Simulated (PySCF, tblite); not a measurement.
# C₂HCaO₅+, an ion with solvent molecules: infrared bands, NMR shifts, interaction energy and electronic excitations, part 2 of 3

tblite 0.8.0 and PySCF 2.14.0. Atoms count from 0, parts from 1. The steps go on from the part before.

### 6 Counterpoise and decomposition: PBE0-D3(BJ)/def2-SVPD

Job settings and geometry (Å):

```
{"job": {"kind": "inter", "xc": "PBE0", "basis": "def2-SVPD", "disp": "d3bj", "pairs": true}, "charge": 1, "multiplicity": 1, "parts": [{"atoms": "0-2", "charge": 1, "multiplicity": 1}, {"atoms": "3-5", "charge": 0, "multiplicity": 1}, {"atoms": "6-8", "charge": 0, "multiplicity": 1}]}
Ca     0.695792    -0.028564    -0.611680
O     -0.915845    -0.158974     0.425888
H     -1.725337    -0.223650     0.937388
O      2.612477    -0.714235     0.649239
C      3.322785    -1.076862     1.513471
O      4.019765    -1.427292     2.348113
O      0.532484     1.110988    -2.719990
C      0.204267     1.734812    -3.661213
O     -0.107497     2.340627    -4.578303
```

Level: PBE0-D3(BJ)/def2-SVPD interaction energy, counterpoise and uncorrected, gas phase.

The log of the run:

```text
part 1, own basis, geometry of the cluster
coarse grid: 4136 points
cycle   1  E = -752.6726474833  dE =  2.723e-01  |g| = 8.938e-01  |ddm| = 2.327e+00
cycle   2  E = -751.1641088671  dE =  1.509e+00  |g| = 2.698e+00  |ddm| = 2.418e+00
cycle   3  E = -752.8365950472  dE = -1.672e+00  |g| = 1.571e-01  |ddm| = 1.948e+00
cycle   4  E = -752.8427530362  dE = -6.158e-03  |g| = 5.038e-02  |ddm| = 3.842e-01
cycle   5  E = -752.8434215858  dE = -6.685e-04  |g| = 7.861e-03  |ddm| = 9.942e-02
cycle   6  E = -752.8434370122  dE = -1.543e-05  |g| = 1.930e-03  |ddm| = 2.220e-02
cycle   7  E = -752.8434377533  dE = -7.411e-07  |g| = 2.818e-04  |ddm| = 2.042e-03
final grid: 29656 points
cycle   8  E = -752.8501794538  dE = -8.464e-06  |g| = 4.663e-03  |ddm| = 1.718e-02
cycle   9  E = -752.8501666101  dE =  1.284e-05  |g| = 9.250e-03  |ddm| = 8.973e-03
cycle  10  E = -752.8501838928  dE = -1.728e-05  |g| = 1.142e-04  |ddm| = 6.193e-03
cycle  11  E = -752.8501838952  dE = -2.450e-09  |g| = 3.890e-05  |ddm| = 2.380e-04
cycle  12  E = -752.8501838956  dE = -3.546e-10  |g| = 7.240e-06  |ddm| = 4.277e-05
converged SCF energy = -752.8501838956

part 2, own basis, geometry of the cluster
coarse grid: 3264 points
cycle   1  E = -188.0965483733  dE =  6.203e-01  |g| = 8.019e-01  |ddm| = 2.397e+00
cycle   2  E = -187.8704926180  dE =  2.261e-01  |g| = 1.394e+00  |ddm| = 1.624e+00
cycle   3  E = -188.2164673293  dE = -3.460e-01  |g| = 5.400e-02  |ddm| = 1.086e+00
cycle   4  E = -188.2161214342  dE =  3.459e-04  |g| = 6.884e-02  |ddm| = 8.824e-02
cycle   5  E = -188.2170309334  dE = -9.095e-04  |g| = 3.540e-03  |ddm| = 4.984e-02
cycle   6  E = -188.2170333514  dE = -2.418e-06  |g| = 9.089e-04  |ddm| = 4.250e-03
final grid: 33624 points
cycle   7  E = -188.2555923418  dE =  4.077e-06  |g| = 1.063e-02  |ddm| = 3.138e-02
cycle   8  E = -188.2555581158  dE =  3.423e-05  |g| = 1.756e-02  |ddm| = 1.993e-02
cycle   9  E = -188.2556118632  dE = -5.375e-05  |g| = 5.932e-04  |ddm| = 1.263e-02
cycle  10  E = -188.2556119191  dE = -5.589e-08  |g| = 3.093e-04  |ddm| = 6.518e-04
cycle  11  E = -188.2556119375  dE = -1.839e-08  |g| = 3.641e-05  |ddm| = 2.387e-04
cycle  12  E = -188.2556119377  dE = -2.537e-10  |g| = 2.420e-06  |ddm| = 3.279e-05
converged SCF energy = -188.2556119377

part 3, own basis, geometry of the cluster
coarse grid: 3264 points
cycle   1  E = -188.0965707807  dE =  6.204e-01  |g| = 8.020e-01  |ddm| = 2.397e+00
cycle   2  E = -187.8705192829  dE =  2.261e-01  |g| = 1.394e+00  |ddm| = 1.624e+00
cycle   3  E = -188.2165037714  dE = -3.460e-01  |g| = 5.389e-02  |ddm| = 1.086e+00
cycle   4  E = -188.2161566729  dE =  3.471e-04  |g| = 6.880e-02  |ddm| = 8.816e-02
cycle   5  E = -188.2170650883  dE = -9.084e-04  |g| = 3.543e-03  |ddm| = 4.982e-02
cycle   6  E = -188.2170675108  dE = -2.423e-06  |g| = 9.096e-04  |ddm| = 4.254e-03
final grid: 33624 points
cycle   7  E = -188.2556005722  dE =  3.982e-06  |g| = 1.055e-02  |ddm| = 3.094e-02
cycle   8  E = -188.2555668256  dE =  3.375e-05  |g| = 1.744e-02  |ddm| = 1.978e-02
cycle   9  E = -188.2556198100  dE = -5.298e-05  |g| = 5.769e-04  |ddm| = 1.253e-02
cycle  10  E = -188.2556198634  dE = -5.339e-08  |g| = 2.972e-04  |ddm| = 6.331e-04
cycle  11  E = -188.2556198803  dE = -1.696e-08  |g| = 3.620e-05  |ddm| = 2.303e-04
cycle  12  E = -188.2556198806  dE = -2.517e-10  |g| = 2.267e-06  |ddm| = 3.120e-05
converged SCF energy = -188.2556198806

part 1, own basis, relaxed alone
coarse grid: 4136 points
cycle   1  E = -752.6712068747  dE =  2.854e-01  |g| = 8.986e-01  |ddm| = 2.322e+00
cycle   2  E = -751.3458217751  dE =  1.325e+00  |g| = 2.570e+00  |ddm| = 2.431e+00
cycle   3  E = -752.8362523797  dE = -1.490e+00  |g| = 1.429e-01  |ddm| = 1.913e+00
cycle   4  E = -752.8416164568  dE = -5.364e-03  |g| = 4.737e-02  |ddm| = 3.761e-01
cycle   5  E = -752.8422023206  dE = -5.859e-04  |g| = 6.873e-03  |ddm| = 9.828e-02
cycle   6  E = -752.8422142883  dE = -1.197e-05  |g| = 1.641e-03  |ddm| = 2.047e-02
cycle   7  E = -752.8422148242  dE = -5.359e-07  |g| = 2.227e-04  |ddm| = 1.798e-03
final grid: 29656 points
cycle   8  E = -752.8503397986  dE = -2.891e-06  |g| = 5.116e-03  |ddm| = 1.545e-02
cycle   9  E = -752.8503249713  dE =  1.483e-05  |g| = 1.001e-02  |ddm| = 1.004e-02
cycle  10  E = -752.8503450241  dE = -2.005e-05  |g| = 7.447e-05  |ddm| = 6.819e-03
cycle  11  E = -752.8503450257  dE = -1.512e-09  |g| = 2.328e-05  |ddm| = 2.894e-04
cycle  12  E = -752.8503450258  dE = -1.586e-10  |g| = 3.808e-06  |ddm| = 4.966e-05
converged SCF energy = -752.8503450258

part 2, own basis, relaxed alone
coarse grid: 3264 points
cycle   1  E = -188.0973545798  dE =  6.175e-01  |g| = 8.014e-01  |ddm| = 2.396e+00
cycle   2  E = -187.8731852033  dE =  2.242e-01  |g| = 1.390e+00  |ddm| = 1.619e+00
cycle   3  E = -188.2176288058  dE = -3.444e-01  |g| = 1.660e-02  |ddm| = 1.081e+00
cycle   4  E = -188.2176755654  dE = -4.676e-05  |g| = 5.351e-03  |ddm| = 3.601e-02
cycle   5  E = -188.2176813056  dE = -5.740e-06  |g| = 1.492e-03  |ddm| = 6.700e-03
final grid: 33624 points
cycle   6  E = -188.2566358961  dE =  6.559e-06  |g| = 1.176e-02  |ddm| = 3.358e-02
cycle   7  E = -188.2565945540  dE =  4.134e-05  |g| = 1.936e-02  |ddm| = 2.197e-02
cycle   8  E = -188.2566597836  dE = -6.523e-05  |g| = 5.970e-04  |ddm| = 1.392e-02
cycle   9  E = -188.2566598625  dE = -7.886e-08  |g| = 4.025e-05  |ddm| = 6.059e-04
cycle  10  E = -188.2566598621  dE =  3.261e-10  |g| = 5.753e-05  |ddm| = 6.465e-05
cycle  11  E = -188.2566598628  dE = -6.386e-10  |g| = 2.210e-06  |ddm| = 4.146e-05
converged SCF energy = -188.2566598628

part 3, own basis, relaxed alone: E = -188.2566598628 (as before)

cluster
final grid: 96904 points
cycle   1  E = -1129.3798851527  dE = -4.876e-03  |g| = 4.149e-01  |ddm| = 1.884e+00
cycle   2  E = -1129.2201166364  dE =  1.598e-01  |g| = 1.003e+00  |ddm| = 1.243e+00
cycle   3  E = -1129.4156582830  dE = -1.955e-01  |g| = 2.641e-02  |ddm| = 7.993e-01
cycle   4  E = -1129.4157456535  dE = -8.737e-05  |g| = 1.755e-02  |ddm| = 4.563e-02
cycle   5  E = -1129.4157980045  dE = -5.235e-05  |g| = 5.457e-03  |ddm| = 1.704e-02
cycle   6  E = -1129.4158036004  dE = -5.596e-06  |g| = 8.685e-04  |ddm| = 7.598e-03
cycle   7  E = -1129.4158037198  dE = -1.194e-07  |g| = 5.202e-04  |ddm| = 1.666e-03
cycle   8  E = -1129.4158037688  dE = -4.899e-08  |g| = 5.800e-05  |ddm| = 4.200e-04
cycle   9  E = -1129.4158037694  dE = -6.041e-10  |g| = 2.510e-05  |ddm| = 1.015e-04
converged SCF energy = -1129.4158037694

part 1 in the basis of the cluster
final grid: 96904 points
cycle   1  E = -752.8516635543  dE = -1.478e-03  |g| = 2.302e-03  |ddm| = 1.186e+00
cycle   2  E = -752.8516638134  dE = -2.591e-07  |g| = 2.675e-03  |ddm| = 3.859e-02
cycle   3  E = -752.8516650797  dE = -1.266e-06  |g| = 9.354e-04  |ddm| = 3.242e-03
cycle   4  E = -752.8516652552  dE = -1.755e-07  |g| = 1.088e-04  |ddm| = 1.340e-03
cycle   5  E = -752.8516652578  dE = -2.622e-09  |g| = 7.757e-06  |ddm| = 2.628e-04
cycle   6  E = -752.8516652578  dE = -1.648e-11  |g| = 1.548e-06  |ddm| = 3.342e-05
converged SCF energy = -752.8516652578

part 2 in the basis of the cluster
final grid: 96904 points
cycle   1  E = -188.2562045368  dE = -6.030e-04  |g| = 1.426e-03  |ddm| = 9.104e-01
cycle   2  E = -188.2562051958  dE = -6.590e-07  |g| = 8.735e-04  |ddm| = 2.865e-02
cycle   3  E = -188.2562052497  dE = -5.384e-08  |g| = 7.091e-04  |ddm| = 1.656e-03
cycle   4  E = -188.2562053366  dE = -8.691e-08  |g| = 1.436e-04  |ddm| = 6.557e-04
cycle   5  E = -188.2562053393  dE = -2.748e-09  |g| = 8.008e-05  |ddm| = 1.652e-04
cycle   6  E = -188.2562053405  dE = -1.222e-09  |g| = 4.289e-06  |ddm| = 7.405e-05
cycle   7  E = -188.2562053405  dE = -4.377e-12  |g| = 4.887e-07  |ddm| = 6.294e-06
converged SCF energy = -188.2562053405

part 3 in the basis of the cluster
final grid: 96904 points
cycle   1  E = -188.2562430789  dE = -6.231e-04  |g| = 1.438e-03  |ddm| = 9.636e-01
cycle   2  E = -188.2562437532  dE = -6.743e-07  |g| = 8.660e-04  |ddm| = 2.987e-02
cycle   3  E = -188.2562438075  dE = -5.434e-08  |g| = 7.000e-04  |ddm| = 1.654e-03
cycle   4  E = -188.2562438929  dE = -8.537e-08  |g| = 1.216e-04  |ddm| = 6.556e-04
cycle   5  E = -188.2562438945  dE = -1.672e-09  |g| = 7.791e-05  |ddm| = 1.421e-04
cycle   6  E = -188.2562438957  dE = -1.162e-09  |g| = 4.578e-06  |ddm| = 7.114e-05
cycle   7  E = -188.2562438957  dE = -4.405e-12  |g| = 4.601e-07  |ddm| = 6.510e-06
converged SCF energy = -188.2562438957

parts 1 and 2 in the basis of the cluster
final grid: 96904 points
cycle   1  E = -941.1175709409  dE = -4.913e-03  |g| = 2.919e-01  |ddm| = 1.550e+00
cycle   2  E = -941.0422960195  dE =  7.527e-02  |g| = 6.923e-01  |ddm| = 8.804e-01
cycle   3  E = -941.1350405390  dE = -9.274e-02  |g| = 1.848e-02  |ddm| = 5.556e-01
cycle   4  E = -941.1350750931  dE = -3.455e-05  |g| = 1.355e-02  |ddm| = 3.043e-02
cycle   5  E = -941.1351071071  dE = -3.201e-05  |g| = 3.419e-03  |ddm| = 1.306e-02
cycle   6  E = -941.1351092332  dE = -2.126e-06  |g| = 6.243e-04  |ddm| = 4.698e-03
cycle   7  E = -941.1351092890  dE = -5.585e-08  |g| = 3.903e-04  |ddm| = 1.125e-03
cycle   8  E = -941.1351093176  dE = -2.851e-08  |g| = 4.052e-05  |ddm| = 3.116e-04
cycle   9  E = -941.1351093179  dE = -3.404e-10  |g| = 4.758e-06  |ddm| = 6.564e-05
converged SCF energy = -941.1351093179

parts 1 and 3 in the basis of the cluster
final grid: 96904 points
cycle   1  E = -941.1175494924  dE = -4.708e-03  |g| = 2.930e-01  |ddm| = 1.579e+00
cycle   2  E = -941.0416334685  dE =  7.592e-02  |g| = 6.951e-01  |ddm| = 8.764e-01
cycle   3  E = -941.1351488427  dE = -9.352e-02  |g| = 1.836e-02  |ddm| = 5.541e-01
cycle   4  E = -941.1351823360  dE = -3.349e-05  |g| = 1.357e-02  |ddm| = 2.950e-02
cycle   5  E = -941.1352145117  dE = -3.218e-05  |g| = 3.417e-03  |ddm| = 1.307e-02
cycle   6  E = -941.1352166410  dE = -2.129e-06  |g| = 6.464e-04  |ddm| = 4.701e-03
cycle   7  E = -941.1352167022  dE = -6.119e-08  |g| = 3.968e-04  |ddm| = 1.123e-03
cycle   8  E = -941.1352167315  dE = -2.928e-08  |g| = 3.913e-05  |ddm| = 3.183e-04
cycle   9  E = -941.1352167318  dE = -3.142e-10  |g| = 4.692e-06  |ddm| = 6.527e-05
converged SCF energy = -941.1352167318

parts 2 and 3 in the basis of the cluster
final grid: 96904 points
cycle   1  E = -376.5122042543  dE = -1.217e-03  |g| = 8.672e-03  |ddm| = 1.374e+00
cycle   2  E = -376.5121411730  dE =  6.308e-05  |g| = 2.020e-02  |ddm| = 4.514e-02
cycle   3  E = -376.5122201064  dE = -7.893e-05  |g| = 1.019e-03  |ddm| = 1.614e-02
cycle   4  E = -376.5122202020  dE = -9.564e-08  |g| = 7.333e-04  |ddm| = 1.792e-03
cycle   5  E = -376.5122202975  dE = -9.548e-08  |g| = 9.953e-05  |ddm| = 7.768e-04
cycle   6  E = -376.5122202993  dE = -1.789e-09  |g| = 1.502e-05  |ddm| = 1.324e-04
cycle   7  E = -376.5122202994  dE = -4.866e-11  |g| = 1.862e-06  |ddm| = 1.892e-05
converged SCF energy = -376.5122202994

Interaction energy (kcal/mol)
  counterpoise      -33.756
  uncorrected       -35.455
  dispersion part    -1.321
  deformation         1.411
  binding           -32.345

Decomposition of the uncorrected value (kcal/mol)
  electrostatic     -25.666
  Pauli              17.130
  orbital           -25.599
  dispersion         -1.321

Charge of each part in the cluster: 0.944 0.028 0.028

Pairs (kcal/mol): 1-2 -17.599, 1-3 -17.621, 2-3 0.081
  two-body sum -35.139, many-body rest 1.383
```

Run time: 51 s. Hardware: 1 thread of Arm Neoverse V1, shared host; peak memory 0.63 GiB.

Contacts at this geometry (a selection, picked against the atoms' radii; other short pairs can be missing):

```tsv
atoms	distance (Å)	kind (by distance and angle)	angle (°)
Ca0···O3	2.40	bonding distance	–
Ca0···O6	2.40	bonding distance	–
```

The decomposition goes in steps from the parts' own densities: electrostatics between them unchanged, then the rise on making their orbitals orthogonal (called Pauli here; it holds the exchange-correlation between the parts too, so it can be small or negative at long range), then orbital relaxation, then the dispersion term. Charges of the parts share the cluster's density out in proportion to the parts' own densities.

The SCF energies in the log hold no dispersion term; the tabulated energies do.

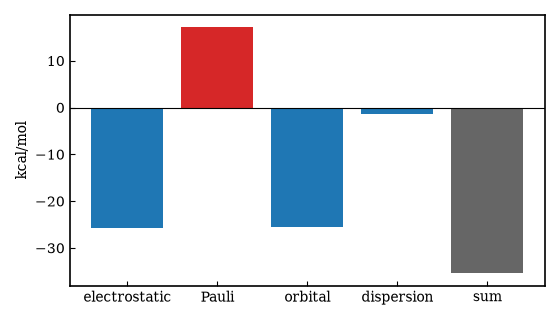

The terms of the uncorrected interaction energy.

The parts:

```tsv
part	SMILES	deformation (kcal/mol)	HOMO alone (eV)	charge in the cluster (e)
1	[OH][Ca+]	0.10	-12.97	0.944
2	O=C=O	0.66	-10.83	0.028
3	O=C=O	0.65	-10.83	0.028
```

### 7 Infrared spectrum: PBE0-D3(BJ)/def2-SVP

Job settings and geometry (Å):

```
{"job": {"kind": "irdft", "xc": "PBE0", "basis": "def2-SVP", "disp": "d3bj", "grid": 2}, "charge": 1, "multiplicity": 1, "parts": [{"atoms": "0-2", "charge": 1, "multiplicity": 1}, {"atoms": "3-5", "charge": 0, "multiplicity": 1}, {"atoms": "6-8", "charge": 0, "multiplicity": 1}]}
Ca     0.695792    -0.028564    -0.611680
O     -0.915845    -0.158974     0.425888
H     -1.725337    -0.223650     0.937388
O      2.612477    -0.714235     0.649239
C      3.322785    -1.076862     1.513471
O      4.019765    -1.427292     2.348113
O      0.532484     1.110988    -2.719990
C      0.204267     1.734812    -3.661213
O     -0.107497     2.340627    -4.578303
```

With the program's defaults for keys left out, this is: PBE0-D3(BJ)/def2-SVP harmonic vibrations by differences of gradients, gas phase.

The log of the run:

```text
coarse grid: 10648 points
cycle   1  E = -1128.8880297081  dE =  1.693e+00  |g| = 1.460e+00  |ddm| = 4.116e+00
cycle   2  E = -1127.3153684806  dE =  1.573e+00  |g| = 3.098e+00  |ddm| = 2.805e+00
cycle   3  E = -1129.2525671945  dE = -1.937e+00  |g| = 5.221e-01  |ddm| = 2.098e+00
cycle   4  E = -1129.3026658230  dE = -5.010e-02  |g| = 2.040e-01  |ddm| = 4.543e-01
cycle   5  E = -1129.3086132495  dE = -5.947e-03  |g| = 9.444e-02  |ddm| = 1.546e-01
cycle   6  E = -1129.3102711113  dE = -1.658e-03  |g| = 2.377e-02  |ddm| = 6.726e-02
cycle   7  E = -1129.3103878289  dE = -1.167e-04  |g| = 3.047e-03  |ddm| = 1.751e-02
cycle   8  E = -1129.3103897115  dE = -1.883e-06  |g| = 4.917e-04  |ddm| = 2.260e-03
final grid: 96904 points
cycle   9  E = -1129.3946055413  dE = -7.614e-06  |g| = 1.501e-02  |ddm| = 2.296e-02
cycle  10  E = -1129.3945288143  dE =  7.673e-05  |g| = 2.552e-02  |ddm| = 2.292e-02
cycle  11  E = -1129.3946445613  dE = -1.157e-04  |g| = 2.544e-03  |ddm| = 1.504e-02
cycle  12  E = -1129.3946457744  dE = -1.213e-06  |g| = 4.742e-04  |ddm| = 1.721e-03
cycle  13  E = -1129.3946458179  dE = -4.349e-08  |g| = 9.589e-05  |ddm| = 3.675e-04
cycle  14  E = -1129.3946458186  dE = -6.837e-10  |g| = 7.792e-05  |ddm| = 1.022e-04
cycle  15  E = -1129.3946458198  dE = -1.218e-09  |g| = 5.445e-06  |ddm| = 5.155e-05
cycle  16  E = -1129.3946458198  dE =  2.728e-12  |g| = 4.301e-06  |ddm| = 6.041e-06
converged SCF energy = -1129.3946458198

mode    cm-1     km/mol
  1     -19.6      9.15
  2      26.4      8.34
  3      32.7      8.95
  4      79.0      1.51
  5      87.7      1.13
  6      95.9     13.08
  7     101.5      5.64
  8     173.0      7.61
  9     249.5     82.64
 10     500.0    210.08
 11     513.8    185.23
 12     656.9     20.32
 13     658.3     44.28
 14     658.8     21.42
 15     659.9     86.22
 16     729.6    173.40
 17    1419.0     86.85
 18    1420.2      6.87
 19    2533.4   1721.47
 20    2542.9    105.19
 21    3978.4    209.04
```

Run time: 8.3 min. Hardware: 1 thread of Arm Neoverse V1, shared host; peak memory 0.62 GiB.

The strongest bands and the atoms that carry them:

```tsv
cm⁻¹	km/mol	atoms
500	210.1	H2 87 %, O1 12 %
514	185.2	H2 87 %, O1 12 %
730	173.4	O1 65 %, Ca0 30 %
2533	1721.5	C4 37 %, C7 36 %
2543	105.2	C7 37 %, C4 36 %
3978	209.0	H2 94 %
```

Strongest bands of the parts alone (cm⁻¹, km/mol): part 1: 538 (217), 540 (217), 3950 (282); part 2: 667 (36), 668 (36), 2518 (653); part 3: 667 (36), 668 (36), 2518 (653).

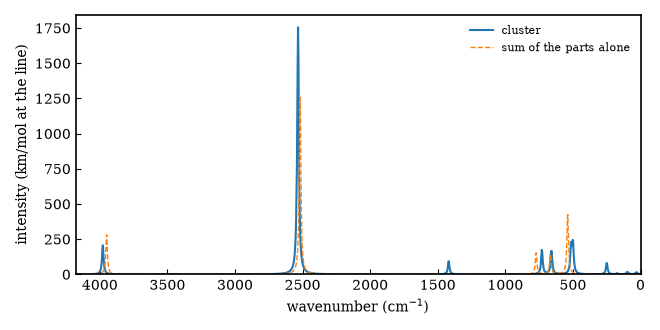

Infrared spectrum, unscaled, lines 14 cm⁻¹ wide, with the parts alone dashed.

On forming the cluster at 298.15 K and 1 atm (harmonic, kcal/mol): zero-point energy +1.12, all enthalpy terms beyond the electronic energy +0.99, −TΔS +16.82. 1 imaginary mode is left out of these sums, so they are rough.

(Continued in part 3 of 3.)
